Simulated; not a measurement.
# Layer-resolved density of states of I/Ni(111)

The density of states of I/Ni(111), projected onto the atoms of each layer (PBE, 7 × 7 k-points in the plane). Symbols along the top name the layers, the dashed line is the Fermi level. The brightest or darkest 1 % of values share one colour.

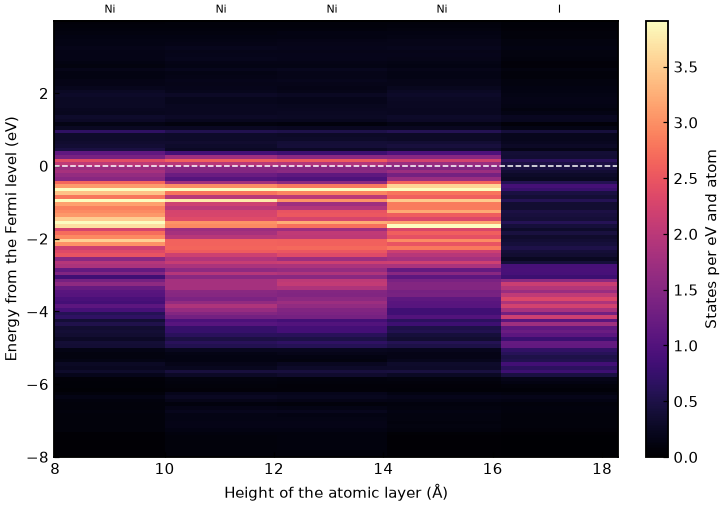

The filled I states in this window gather around −3.6 eV: 47 % of them lie within 0.75 eV of it. Within 1 eV of the Fermi level the Ni layer at 9.0 Å has the most states, 1.80 per eV and atom, and the I layer at 17.2 Å (one atom a cell, where full layers have four) the fewest, 0.42. There is one I atom to 21.5 Å² of surface. I sits on the upper face alone, in fcc hollows; whether it would rather sit elsewhere isn't told here. The lower face is bare. Spin–orbit coupling is left out.

Unless a measurement is named, the values are calculated.

Measured cost: 4.9 min on 8 threads of Intel Xeon Platinum 8259CL at 2.50GHz (Skylake/Cascade Lake), shared host (relaxation of atoms and DOS, PBE, spin-polarised, Ni16I, 17 atoms, k-mesh 7×7×1, cutoff 420 eV).
